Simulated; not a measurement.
# Neighbours in ZnBr₂, shell by shell

ZnBr₂ in the tetragonal space group P4₂/mnm; a = 6.378 Å and c = 3.709 Å. The picture shows the structure after relaxing cell and atoms with PBEsol.

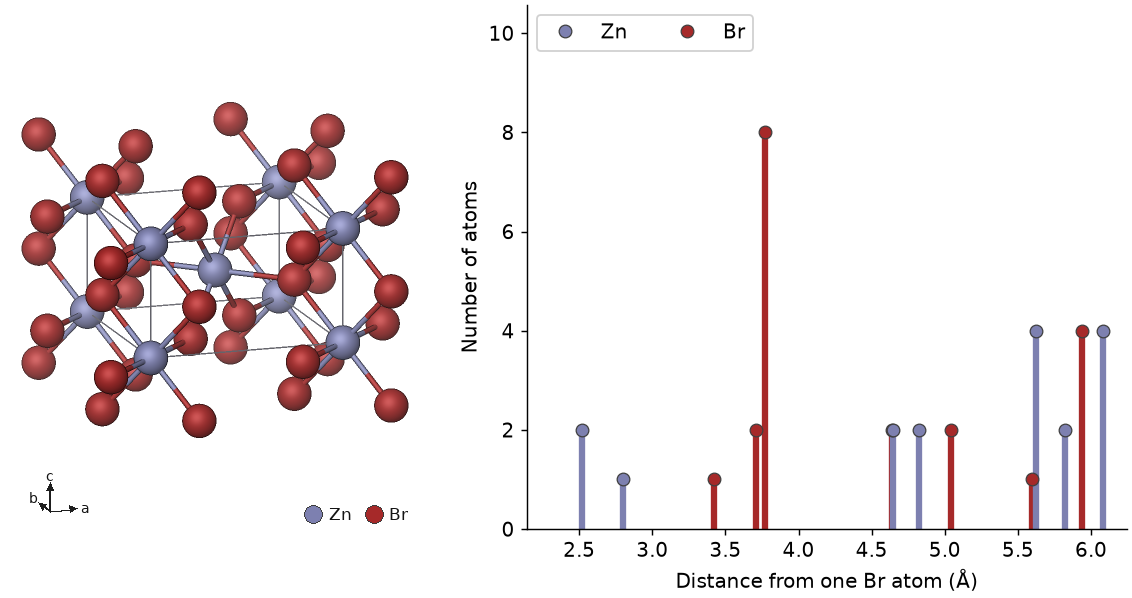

Counting outward from one Br, the atoms come in shells: 2 Zn at 2.52 Å, 1 Zn at 2.80 Å, 1 Br at 3.42 Å and 2 Br at 3.71 Å. These are the distances at which a pair distribution function of the crystal peaks. The nearest other Br atoms lie 3.42 Å away, 1.36 times as far as the first shell.

| distance (Å) | element | atoms |
| --- | --- | --- |
| 2.523 | Zn | 2 |
| 2.799 | Zn | 1 |
| 3.421 | Br | 1 |
| 3.709 | Br | 2 |
| 3.769 | Br | 8 |
| 4.640 | Br | 2 |
| 4.647 | Zn | 2 |
| 4.824 | Zn | 2 |
| 5.046 | Br | 2 |
| 5.599 | Br | 1 |
| 5.623 | Zn | 4 |
| 5.821 | Zn | 2 |
| 5.940 | Br | 4 |
| 6.085 | Zn | 4 |

The structure was constructed for the calculation and doesn't come from an experiment.

Cost of the run (cell relaxation, PBEsol, ZnBr2, 6 atoms, k-mesh 6×6×8, cutoff 420 eV): 2.1 s of wall time on 1 × NVIDIA GB200 with 16 threads of Arm Neoverse V2, shared host.
